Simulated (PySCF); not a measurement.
# Atomic calculation, with input and output: Ar³⁺

Ar³⁺, configuration 1s2 2s2 2p6 3s2 3p3, multiplicity 4. Computed at this level: unrestricted r2SCAN, dyall-av3z, non-relativistic, point nucleus (PySCF).

## The input
```python
from pyscf import gto, scf, dft, mp, cc
import basis_set_exchange as bse
mol = gto.M(atom="Ar 0 0 0", charge=3, spin=3, symmetry="D2h",
            basis=gto.basis.parse(bse.get_basis("dyall-av3z", elements=["Ar"], fmt="nwchem")))
mf = dft.UKS(mol, xc="R2SCAN")
mf.irrep_nelec = {'Ag': (3, 3), 'B1u': (2, 1), 'B2u': (2, 1), 'B3u': (2, 1)}
mf.kernel()
```

The script is an equivalent of what the driver set up; the driver started from orbitals of its own, so the log can be shorter than this script's would be, and it computed the properties (radii, ⟨L²⟩, response) afterwards. It held the occupations shell by shell, which the script's counts by irreducible representation don't always enforce.

Hardware: 1 CPU thread, shared host.

## The program's output (extracts)
```
damping factor = 0
level_shift factor = 0
DIIS = <class 'pyscf.scf.diis.CDIIS'>
diis_start_cycle = 1
diis_space = 10
diis_damp = 0
SCF conv_tol = 1e-09
SCF conv_tol_grad = None
number electrons alpha = 9  beta = 6
XC functionals = R2SCAN
    J. W. Furness, A. D. Kaplan, J. Ning, J. P. Perdew, and J. Sun.,  J. Phys. Chem. Lett. 11, 8208-8215 (2020)
    J. W. Furness, A. D. Kaplan, J. Ning, J. P. Perdew, and J. Sun.,  J. Phys. Chem. Lett. 11, 9248-9248 (2020)
    J. W. Furness, A. D. Kaplan, J. Ning, J. P. Perdew, and J. Sun.,  J. Phys. Chem. Lett. 11, 8208-8215 (2020)
    J. W. Furness, A. D. Kaplan, J. Ning, J. P. Perdew, and J. Sun.,  J. Phys. Chem. Lett. 11, 9248-9248 (2020)
cycle= 1 E= -524.425237160172  delta_E= -0.00487  |g|= 0.00835  |ddm|= 0.098
cycle= 2 E= -524.425238530035  delta_E= -1.37e-06  |g|= 0.000536  |ddm|= 0.00461
cycle= 3 E= -524.425238549091  delta_E= -1.91e-08  |g|= 0.000133  |ddm|= 0.000498
cycle= 4 E= -524.425238549948  delta_E= -8.57e-10  |g|= 1.11e-05  |ddm|= 6.36e-05
converged SCF energy = -524.425238549948  <S^2> = 3.7504263  2S+1 = 4.0002131
```

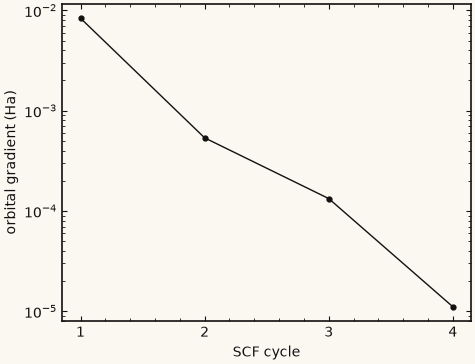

Fig. 1: Convergence: orbital gradient against the SCF cycle. The residual falls at every step. It goes from 0.0083 to 1.1×10⁻⁵ in 4 steps.

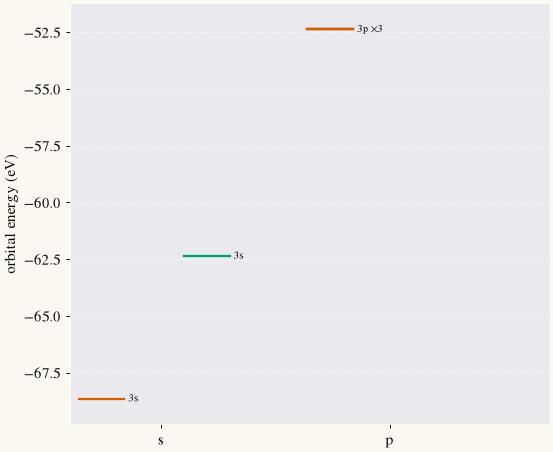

Fig. 2: Orbital energies of the mean field, from the top down to −68.6 eV, by angular momentum, α spin at the left of each column and β at the right; ×n counts the orbitals under one label. The highest filled orbital is 3p α at −52.4 eV, the lowest empty one p β at −46.4 eV.

## Summary

- outcome: converged
- total energy: −524.425239 hartree
- kinetic energy: 523.906881 hartree
- ⟨S²⟩: 3.750
- SCF iterations: 4
- CPU time: 1.5 s (integrals apart)
